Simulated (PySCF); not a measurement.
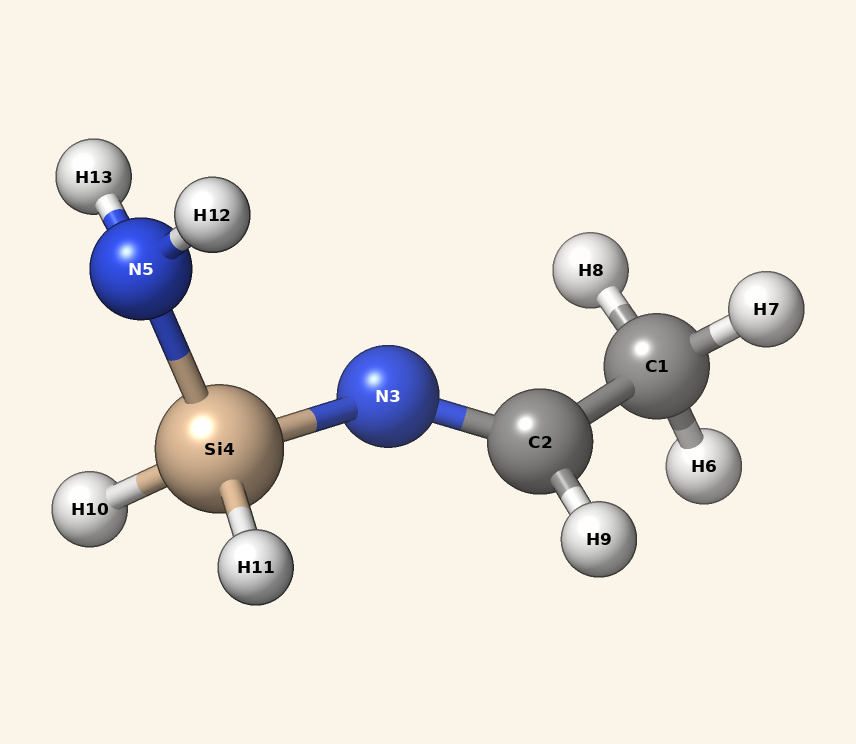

The computed structure is the end point of a GFN2-xTB optimisation. No frequency run is at hand to confirm it as a minimum. Properties computed with B3LYP/pcJ-1 indirect spin-spin coupling, non-relativistic, gas phase (PySCF 2.14.0). Isotopes: 13C, 1H, 15N, 29Si.

Give the spin–spin coupling constants of these pairs, with the number of bonds between them: Si4/H11, N5/H12, C1/N3, N3/H9, Si4/H13, N5/H11, N5/H10, N3/H12.

```csv
pair,bonds apart,J (Hz)
"Si4, H11",1,−221.0
"N5, H12",1,−75.2
"C1, N3",2,−8.5
"N3, H9",2,2.7
"Si4, H13",2,2.4
"N5, H11",2,−9.3
"N5, H10",2,−7.3
"N3, H12",3,0.9
```

The geometry is semi-empirical. Around Si such bond lengths and angles can be off by a tenth of an ångström or more and by several degrees, and values that hang on the shape move with them.

Run time: the B3LYP/pcJ-1 indirect spin-spin coupling run behind this (13 atoms in its input) took 37 s on one thread (processor not recorded).
